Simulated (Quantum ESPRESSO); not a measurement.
## Strain and the band edges of NaAgBr2 (invented, started as alpha-NaFeO2)

Wanted: volume and shear deformation potentials of NaAgBr2 (invented, started as alpha-NaFeO2), with elastic constants from the same runs. The cell was relaxed beforehand at this level; its volume lies 13.5 % under that of the starting entry.

Main program and level: Quantum ESPRESSO 7.5; DFT PBEsol, scalar-relativistic, plane waves, GBRV ultrasoft pseudopotentials.

### Step 1. The starting structure

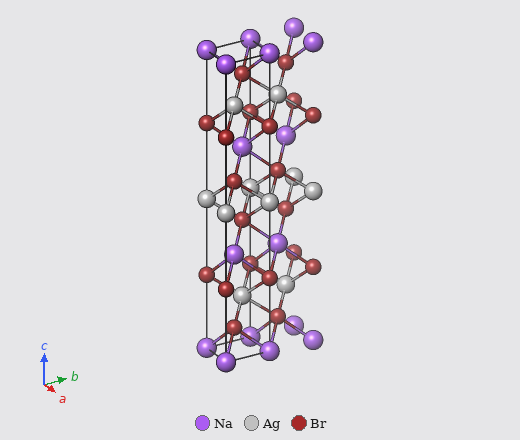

The cell as given, slightly off an axis (sodium purple, silver light grey, bromine red). 1×2×1 cells are drawn. This picture shows the conventional cell, with its axes. Bonds to atoms that aren't drawn are left out. Some periodic images of atoms are drawn too.

### Step 2. Ground state

The self-consistent density of the unstrained cell, on which its band runs build.

File scf.in:

```
&CONTROL
  calculation = 'scf'
  prefix      = 'x'
  outdir      = './tmp'
  pseudo_dir  = './pseudo'
  tprnfor     = .true.
  tstress     = .true.
/
&SYSTEM
  ibrav       = 0
  nat         = 4
  ntyp        = 3
  ecutwfc     = 45.0
  ecutrho     = 270.0
  occupations = 'fixed'
  nbnd        = 23
/
&ELECTRONS
  conv_thr         = 1.0d-12
  mixing_beta      = 0.7
  electron_maxstep = 100
/
ATOMIC_SPECIES
 Na     22.9898  Na.upf
 Ag    107.8682  Ag.upf
 Br     79.9040  Br.upf
CELL_PARAMETERS angstrom
     2.072593190    1.196612236    6.568019842
    -2.072593190    1.196612236    6.568019842
     0.000000000   -2.393224472    6.568019842
ATOMIC_POSITIONS crystal
 Na     0.000000000   0.000000000   0.000000000
 Ag     0.500000000   0.500000000   0.500000000
 Br     0.245311784   0.245311784   0.245311784
 Br     0.754688216   0.754688216   0.754688216
K_POINTS automatic
 6 6 6 0 0 0
```

On the command line:

```sh
$ OMP_NUM_THREADS=1 mpirun -n 4 pw.x -nk 4 -in scf.in > scf.out
```

The log of the run:

```text
Program PWSCF v.7.5

     This program is part of the open-source Quantum ESPRESSO suite
     for quantum simulation of materials; please cite
         "P. Giannozzi et al., J. Phys.:Condens. Matter 21 395502 (2009);
         "P. Giannozzi et al., J. Phys.:Condens. Matter 29 465901 (2017);
         "P. Giannozzi et al., J. Chem. Phys. 152 154105 (2020);
     in publications or presentations arising from this work. More details at

     Message from routine setup:
[...]
Total force =     0.000021     Total SCF correction =     0.000000

     Computing stress (Cartesian axis) and pressure

          total   stress  (Ry/bohr**3)                   (kbar)     P=       -1.82
  -0.00001178  -0.00000000   0.00000000           -1.73       -0.00        0.00
   0.00000000  -0.00001178   0.00000000            0.00       -1.73        0.00
  -0.00000000  -0.00000000  -0.00001364           -0.00       -0.00       -2.01

     Writing all to output data dir ./tmp/x.save/ :
     XML data file, charge density, pseudopotentials, collected wavefunctions

   JOB DONE.
[key lines of the parts left out:]
!    total energy              =    -472.00500426 Ry
convergence has been achieved in  15 iterations
```

It took 53 s on 4 MPI ranks of Arm Neoverse V2, shared host; peak memory 0.15 GiB.

Numbers from this step:

```yaml
free_energy: -6421.9552 eV
energy_per_atom: -1605.4888 eV
volume_per_atom: 24.43 Å³
pressure: -0.1823 GPa
gap_on_the_ground_state_mesh: 1.993 eV
```

At this level the gap is 1.99 eV on the k-mesh of the self-consistent run, which can miss the band edges.

### Step 3. Curvature at the band edges

The curvature is taken from levels at small steps around each extremum, in 13 directions and at two step lengths.

File bands.in:

```
&CONTROL
  verbosity = 'high'
  calculation = 'bands'
  prefix      = 'x'
  outdir      = './tmp'
  pseudo_dir  = './pseudo'
/
&SYSTEM
  nbnd = 31
  ibrav       = 0
  nat         = 4
  ntyp        = 3
  ecutwfc     = 45.0
  ecutrho     = 270.0
  occupations = 'fixed'
/
&ELECTRONS
  diago_full_acc = .true.
  diago_thr_init = 1.0d-9
  conv_thr         = 1.0d-12
  mixing_beta      = 0.7
  electron_maxstep = 100
/
ATOMIC_SPECIES
 Na     22.9898  Na.upf
 Ag    107.8682  Ag.upf
 Br     79.9040  Br.upf
CELL_PARAMETERS angstrom
     2.072593190    1.196612236    6.568019842
    -2.072593190    1.196612236    6.568019842
     0.000000000   -2.393224472    6.568019842
ATOMIC_POSITIONS crystal
 Na     0.000000000   0.000000000   0.000000000
 Ag     0.500000000   0.500000000   0.500000000
 Br     0.245311784   0.245311784   0.245311784
 Br     0.754688216   0.754688216   0.754688216
K_POINTS crystal
 159
   0.000000000  0.000000000  0.000000000 1
   0.002638908 -0.002638908  0.000000000 1
   0.001523574  0.001523574 -0.003047148 1
   0.008362663  0.008362663  0.008362663 1
   0.002943319 -0.000788660 -0.002154659 1
   0.000788660 -0.002943319  0.002154659 1
   0.007779285  0.004047306  0.005913295 1
  -0.004047306 -0.007779285 -0.005913295 1
      [... 151 more points cut here ...]
```

On the command line:

```sh
$ OMP_NUM_THREADS=1 mpirun -n 4 pw.x -nk 4 -in bands.in > bands.out
```

The log of the run:

```text
[banner, memory and clock lines left out]
Program PWSCF v.7.5

     Atomic positions and unit cell read from directory:
     ./tmp/x.save/

     Message from routine setup:
     using ibrav=0 with symmetry is DISCOURAGED, use correct ibrav instead

     G-vector sticks info

     bravais-lattice index     =            0
     lattice parameter (alat)  =      13.2100  a.u.
     unit-cell volume          =     659.5532 (a.u.)^3
     number of atoms/cell      =            4
     number of atomic types    =            3
     number of electrons       =        42.00
[...]
12.5916  13.2162  14.4095  14.4110  14.8501  16.6678  17.1655

          k = 0.0000 0.0000 0.0089 (  3369 PWs)   bands (ev):

[...]
12.5914  13.2138  14.4111  14.4111  14.8481  16.6681  17.1662

     [... levels at further points cut ...]
          k = 0.8946 0.4354-0.4062 (  3367 PWs)   bands (ev):

[...]
-8.8376  -8.7811   0.8659   1.6323   1.9214   2.1446   2.7986   3.0423
     3.1052   3.2273   3.3739   4.9797   5.0068   8.5226   9.7318  11.5978
    12.7247  13.0914  13.6280  14.6520  16.7920  17.1085  17.2747

     XML data file, pseudopotentials, collected wavefunctions
```

Run time: 2.9 min. Hardware: 4 MPI ranks; peak memory 0.11 GiB; 12 min of CPU time.

This step gave:

```
gap                             : 1.993 eV
least direct gap at the extrema : 2.102 eV
```

Principal masses from central differences at 0.008 and 0.03 1/Å; none where several bands meet, where no mass tensor could be fitted or where the gap at the point is too small for a parabola; 0.04 and 0.08 1/Å away from Γ, extrapolated to zero step, since the plane-wave count jumps with k. Band extrema:

```
      band  point   k1    k2   k3  valleys in the zone  degeneracy  E - E_VBM (eV)  direct gap there (eV)  m1 (m_e)  m2 (m_e)  m3 (m_e)  DOS mass of one valley (m_e)  conductivity mass (m_e)  non-parabolicity (1/eV)
conduction      Γ    0     0    0                    1           1           1.993                  2.102     0.249     0.249     0.253                          0.25                     0.25                        -
   valence      T  0.5   0.5  0.5                    1           2               0                  3.514         -         -         -                             -                        -                        -
   valence      F    0  -0.5  0.5                    3           1         -0.0743                  3.441     0.592      2.14      9.79                          2.32                     1.33                        -
```

The refined gap is 1.993 eV, within a few meV of the value on the ground-state mesh.

### Step 4. Ground state of the strained cell: uniform, +1 %

Uniform scaling of the cell gives the volume potentials and the stiffness against it.

The cell differs from the one that the last finished run ended in (a 6.990 → 7.060 Å, b 6.990 → 7.060 Å, c 6.990 → 7.060 Å).

File relax.in:

```
&CONTROL
  calculation   = 'relax'
  prefix        = 'x'
  outdir        = './tmp'
  pseudo_dir    = './pseudo'
  tprnfor       = .true.
  tstress       = .true.
  forc_conv_thr = 1.5d-04
  etot_conv_thr = 1.0d-06
  nstep         = 40
/
&SYSTEM
  ibrav       = 0
  nat         = 4
  ntyp        = 3
  ecutwfc     = 45.0
  ecutrho     = 270.0
  occupations = 'fixed'
  nbnd        = 23
/
&ELECTRONS
  conv_thr         = 1.0d-10
  mixing_beta      = 0.7
  electron_maxstep = 100
/
&IONS
/
ATOMIC_SPECIES
 Na     22.9898  Na.upf
 Ag    107.8682  Ag.upf
 Br     79.9040  Br.upf
CELL_PARAMETERS angstrom
     2.093319122    1.208578358    6.633700040
    -2.093319122    1.208578358    6.633700040
     0.000000000   -2.417156717    6.633700040
ATOMIC_POSITIONS crystal
 Na     0.000000000   0.000000000   0.000000000
 Ag     0.500000000   0.500000000   0.500000000
 Br     0.245311784   0.245311784   0.245311784
 Br     0.754688216   0.754688216   0.754688216
K_POINTS automatic
 6 6 6 0 0 0
```

On the command line:

```sh
$ OMP_NUM_THREADS=1 mpirun -n 4 pw.x -nk 4 -in relax.in > relax.out
```

The log of the run:

```text
[banner, memory and clock lines left out]
Program PWSCF v.7.5

     Message from routine setup:
     using ibrav=0 with symmetry is DISCOURAGED, use correct ibrav instead

     G-vector sticks info

     bravais-lattice index     =            0
     lattice parameter (alat)  =      13.3421  a.u.
     unit-cell volume          =     679.5383 (a.u.)^3
     number of atoms/cell      =            4
     number of atomic types    =            3
     number of electrons       =        42.00
[...]
bfgs converged in   8 scf cycles and   7 bfgs steps
     (criteria: energy <  1.0E-06 Ry, force <  1.5E-04 Ry/Bohr)

     End of BFGS Geometry Optimization

     Final energy             =    -472.0044299789 Ry

     File ./tmp/x.bfgs deleted, as requested
Begin final coordinates

ATOMIC_POSITIONS (crystal)
[...]
Br               0.2446327273        0.2446327273        0.2446327273
Br               0.7553672727        0.7553672727        0.7553672727
End final coordinates

     XML data file, charge density, pseudopotentials, collected wavefunctions
[key lines of the parts left out:]
!    total energy              =    -472.00442998 Ry
convergence has been achieved in   3 iterations
```

It took 3.8 min on 4 MPI ranks; peak memory 0.18 GiB; 15 min of CPU time.

The steps of the relaxation:

```
step  energy less that of the first step (eV)  largest force (eV/Å)
   1                                   0.0000                0.0531
   2                                  -0.0001                0.0487
   3                                  -0.0002                0.0440
   4                                  -0.0004                0.0371
   5                                  -0.0005                0.0265
   6                                  -0.0007                0.0104
   7                                  -0.0007                0.0001
   8                                  -0.0007                0.0002
```

The atoms that moved most (Å):

```
atom     dx     dy      dz  length
 Br3  0.000  0.000  -0.014   0.014
 Br4  0.000  0.000   0.014   0.014
```

First to last step the energy falls by 0.001 eV; the largest move, 0.014 Å, is that of Br3 and 1 other atom alike.

### Step 5. Strained cell: uniform, +1 %

The levels at the band extrema in this cell.

File bands.in:

```
&CONTROL
  verbosity = 'high'
  calculation   = 'bands'
  prefix        = 'x'
  outdir        = './tmp'
  pseudo_dir    = './pseudo'
/
&SYSTEM
  nbnd = 29
  ibrav       = 0
  nat         = 4
  ntyp        = 3
  ecutwfc     = 45.0
  ecutrho     = 270.0
  occupations = 'fixed'
/
&ELECTRONS
  diago_full_acc = .true.
  diago_thr_init = 1.0d-9
  conv_thr         = 1.0d-10
  mixing_beta      = 0.7
  electron_maxstep = 100
/
ATOMIC_SPECIES
 Na     22.9898  Na.upf
 Ag    107.8682  Ag.upf
 Br     79.9040  Br.upf
CELL_PARAMETERS angstrom
     2.093319122    1.208578358    6.633700040
    -2.093319122    1.208578358    6.633700040
     0.000000000   -2.417156717    6.633700040
ATOMIC_POSITIONS crystal
 Na     0.000000000   0.000000000   0.000000000
 Ag     0.500000000   0.500000000   0.500000000
 Br     0.244632727   0.244632727   0.244632727
 Br     0.755367273   0.755367273   0.755367273
K_POINTS crystal
 2
   0.000000000  0.000000000  0.000000000 1
   0.500000000  0.500000000  0.500000000 1
```

On the command line:

```sh
$ OMP_NUM_THREADS=1 mpirun -n 4 pw.x -nk 4 -in bands.in > bands.out
```

The log of the run:

```text
[banner, memory and clock lines left out]
Program PWSCF v.7.5

     Atomic positions and unit cell read from directory:
     ./tmp/x.save/

     Message from routine setup:
     using ibrav=0 with symmetry is DISCOURAGED, use correct ibrav instead

     Message from routine divide_et_impera:
     suboptimal parallelization: some nodes have no k-points

     G-vector sticks info

     bravais-lattice index     =            0
     lattice parameter (alat)  =      13.3421  a.u.
     unit-cell volume          =     679.5383 (a.u.)^3
     number of atoms/cell      =            4
[...]
-84.6642 -48.2137 -48.2017 -48.2017 -45.7381 -17.8258 -17.8220 -17.8220
    -9.4654  -9.0516   0.7291   1.5588   1.5588   2.7375   2.7375   3.0731
     3.4824   3.4824   3.6452   4.6546   4.6546   6.6987   9.1532  12.2273
    12.2273  12.6164  14.0553  14.0553  14.4950

          k = 0.0000 0.0000 0.5322 (  3488 PWs)   bands (ev):

   -84.6642 -48.2136 -48.2018 -48.2018 -45.7381 -17.8259 -17.8220 -17.8220
    -9.3489  -9.1822   1.3019   1.5902   1.5902   2.4131   2.7385   2.7385
     3.1595   3.3562   3.3562   4.7521   4.7521   8.1783   8.8840  11.9132
    12.5853  12.5853  13.3826  14.3491  14.3491

     XML data file, pseudopotentials, collected wavefunctions
```

It took 4.2 s on 4 MPI ranks; peak memory 0.18 GiB; 16 s of CPU time.

From the highest filled level of the list; bands 1 to 21 are filled. Levels at the listed points:

```
 k1   k2   k3  band 19 (eV)  band 20 (eV)  band 21 (eV)  band 22 (eV)  band 23 (eV)  band 24 (eV)
  0    0    0        -1.107       -0.0975       -0.0975         1.947         4.401         7.475
0.5  0.5  0.5        -1.396             0             0         3.426         4.132         7.161
```

### Step 6. Ground state of the strained cell: uniform, -1 %

The opposite sign, so that central differences cancel the even orders.

The cell differs from the one that the last finished run ended in (a 7.060 → 6.921 Å, b 7.060 → 6.921 Å, c 7.060 → 6.921 Å).

Changes to relax.in since step 4:

```diff
@@ -32,5 +32,5 @@
 CELL_PARAMETERS angstrom
-     2.093319122    1.208578358    6.633700040
-    -2.093319122    1.208578358    6.633700040
-     0.000000000   -2.417156717    6.633700040
+     2.051867258    1.184646114    6.502339644
+    -2.051867258    1.184646114    6.502339644
+     0.000000000   -2.369292227    6.502339644
 ATOMIC_POSITIONS crystal
```

On the command line:

```sh
$ OMP_NUM_THREADS=1 mpirun -n 4 pw.x -nk 4 -in relax.in > relax.out
```

The log of the run:

```text
[banner, memory and clock lines left out]
Program PWSCF v.7.5

     Message from routine setup:
     using ibrav=0 with symmetry is DISCOURAGED, use correct ibrav instead

     G-vector sticks info

     bravais-lattice index     =            0
     lattice parameter (alat)  =      13.0779  a.u.
     unit-cell volume          =     639.9638 (a.u.)^3
     number of atoms/cell      =            4
     number of atomic types    =            3
     number of electrons       =        42.00
[...]
bfgs converged in   7 scf cycles and   6 bfgs steps
     (criteria: energy <  1.0E-06 Ry, force <  1.5E-04 Ry/Bohr)

     End of BFGS Geometry Optimization

     Final energy             =    -472.0042548847 Ry

     File ./tmp/x.bfgs deleted, as requested
Begin final coordinates

ATOMIC_POSITIONS (crystal)
[...]
Br               0.2459880261        0.2459880261        0.2459880261
Br               0.7540119739        0.7540119739        0.7540119739
End final coordinates

     XML data file, charge density, pseudopotentials, collected wavefunctions
[key lines of the parts left out:]
!    total energy              =    -472.00425488 Ry
convergence has been achieved in   7 iterations
```

The job ended after 3.4 min (4 MPI ranks; peak memory 0.18 GiB).

The steps of the relaxation:

```
step  energy less that of the first step (eV)  largest force (eV/Å)
   1                                   0.0000                0.0627
   2                                  -0.0002                0.0565
   3                                  -0.0003                0.0498
   4                                  -0.0005                0.0397
   5                                  -0.0007                0.0246
   6                                  -0.0008                0.0018
   7                                  -0.0008                0.0000
```

The atoms that moved most (Å):

```
atom     dx     dy      dz  length
 Br4  0.000  0.000  -0.013   0.013
 Br3  0.000  0.000   0.013   0.013
```

Final coordinates:

```
CELL_PARAMETERS angstrom
2.05187 1.18465 6.50234
-2.05187 1.18465 6.50234
0.00000 -2.36929 6.50234
ATOMIC_POSITIONS crystal
Na 0.00000 0.00000 0.00000
Ag 0.50000 0.50000 0.50000
Br 0.24599 0.24599 0.24599
Br 0.75401 0.75401 0.75401
```

The relaxation ends 0.2 meV an atom lower, with a largest force of 1.3e-5 eV/Å.

### Step 7. Strained cell: uniform, -1 %

Changes to bands.in since step 5:

```diff
@@ -28,5 +28,5 @@
 CELL_PARAMETERS angstrom
-     2.093319122    1.208578358    6.633700040
-    -2.093319122    1.208578358    6.633700040
-     0.000000000   -2.417156717    6.633700040
+     2.051867258    1.184646114    6.502339644
+    -2.051867258    1.184646114    6.502339644
+     0.000000000   -2.369292227    6.502339644
 ATOMIC_POSITIONS crystal
@@ -34,4 +34,4 @@
  Ag     0.500000000   0.500000000   0.500000000
- Br     0.244632727   0.244632727   0.244632727
- Br     0.755367273   0.755367273   0.755367273
+ Br     0.245988026   0.245988026   0.245988026
+ Br     0.754011974   0.754011974   0.754011974
 K_POINTS crystal
```

On the command line:

```sh
$ OMP_NUM_THREADS=1 mpirun -n 4 pw.x -nk 4 -in bands.in > bands.out
```

The log of the run:

```text
[banner, memory and clock lines left out]
Program PWSCF v.7.5

     Atomic positions and unit cell read from directory:
     ./tmp/x.save/

     Message from routine setup:
     using ibrav=0 with symmetry is DISCOURAGED, use correct ibrav instead

     Message from routine divide_et_impera:
     suboptimal parallelization: some nodes have no k-points

     G-vector sticks info

     bravais-lattice index     =            0
     lattice parameter (alat)  =      13.0779  a.u.
     unit-cell volume          =     639.9638 (a.u.)^3
     number of atoms/cell      =            4
[...]
-84.0582 -47.6077 -47.5983 -47.5983 -44.9668 -17.0644 -17.0553 -17.0553
    -8.9923  -8.5100   1.1171   2.0667   2.0667   3.3181   3.3181   3.6626
     4.1106   4.1106   4.2804   5.3417   5.3417   7.5082   9.8257  12.9699
    12.9699  13.8391  14.7803  14.7803  15.2192

          k =-0.0000 0.0000 0.5322 (  3278 PWs)   bands (ev):

   -84.0582 -47.6078 -47.5983 -47.5983 -44.9668 -17.0645 -17.0553 -17.0553
    -8.8400  -8.6822   1.7788   2.1051   2.1051   2.8977   3.3195   3.3195
     3.7605   3.9545   3.9545   5.4645   5.4645   9.0707   9.6867  12.8546
    13.3442  13.3442  14.0958  15.1411  15.1411

     XML data file, pseudopotentials, collected wavefunctions
```

Run time: 4.1 s. Hardware: 4 MPI ranks; peak memory 0.18 GiB; 16 s of CPU time.

From the highest filled level of the list; bands 1 to 21 are filled. Levels at the listed points:

```
 k1   k2   k3  band 19 (eV)  band 20 (eV)  band 21 (eV)  band 22 (eV)  band 23 (eV)  band 24 (eV)
  0    0    0        -1.184       -0.1228       -0.1228         2.044         4.361         7.505
0.5  0.5  0.5         -1.51             0             0         3.606         4.222          7.39
```

(Continued in part 2 of 2.)

[Launcher and loader lines and one remark on files are left out of these logs.]

[Logs are printed without paths, hosts, clocks, repeated set-up lines and the standing remarks that a program may print on its own settings, such as how far it seeks lower states.]

[Hosts, paths, dates, database ids (printed as entryN), source tags and the programs' standing remarks are cut or masked in the printed files.]
